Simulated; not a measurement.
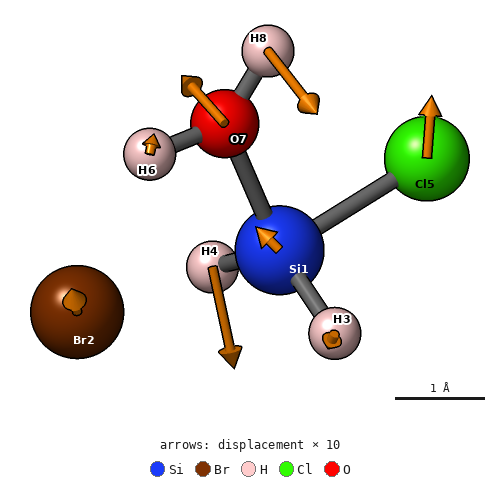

A constrained relaxation of SiH4OBrCl. The starting structure is drawn; orange arrows show the displacements, 10 times their true length. The two geometries are superimposed by the best rigid fit.

A ball-and-stick model, seen at a tilt.

The reaction that was planned forms Si1–O7, Br2–H6 and breaks Si1–Br2, H6–O7 (atoms numbered from 1 in input order).

Computed with RKS PBE0-D4/def2-SVP. Settings: held fixed: the distance between atoms 1 (Si) and 7 (O), the distance between atoms 2 (Br) and 6 (H), the distance between atoms 1 (Si) and 2 (Br), the distance between atoms 6 (H) and 7 (O), counting from 1; force threshold 0.04 eV/Å; at most 150 steps.

What did the optimiser do to the structure, and how much energy did it gain?

H8 moves most after the best rigid fit: 0.13 Å. By element the largest moves are H 0.13 Å, O 0.10 Å, Cl 0.07 Å, Br 0.05 Å, Si 0.04 Å. Near-neighbour distances that change, for instance: Si1–Cl5 2.076 → 2.124 Å, Si1–H3 1.445 → 1.473 Å. Bond angles that change, for instance: H3–Si1–H4 132.0° → 124.8°, Si1–O7–H8 126.4° → 121.3°, H6–O7–H8 126.6° → 121.8°. Over 6 geometry steps the energy falls by 1.58 kcal/mol. Largest force component left free by the constraints: 0.71 eV/Å at the start, 0.019 eV/Å at the end. Cost: 13 s on 4 threads of Intel Xeon @ 2.70GHz (shared host).
